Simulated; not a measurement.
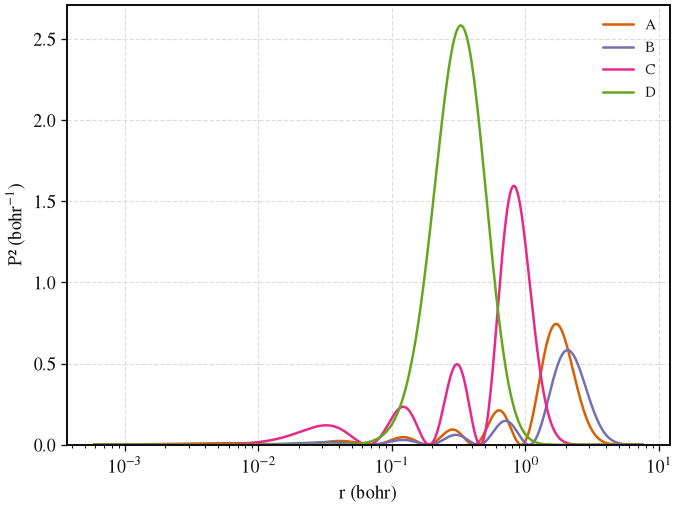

The astatine ion At²⁺ in the configuration [Xe] 4f14 5d10 6s2 6p3. All numbers are computed, not measured: scalar-relativistic Kohn-Sham, r2SCAN, spin-unpolarised, spherical densities, finite nucleus (the in-house radial solver).

The plot shows the radial probability densities P² of 4f, 6s, 6p and 5p.

> Which curve belongs to which orbital?

A is 6s; B is 6p; C is 5p; D is 4f. 4f: outer maximum at 0.328 bohr, ⟨r⟩ = 0.418 bohr, 0 nodes, eigenvalue −215.9 eV; 5p: outer maximum at 0.820 bohr, ⟨r⟩ = 0.896 bohr, 3 nodes, eigenvalue −138.8 eV; 6s: outer maximum at 1.70 bohr, ⟨r⟩ = 1.90 bohr, 5 nodes, eigenvalue −37.8 eV; 6p: outer maximum at 2.07 bohr, ⟨r⟩ = 2.34 bohr, 4 nodes, eigenvalue −23.3 eV.

Timing: the run behind this needed 0.13 s on one thread (processor not recorded).
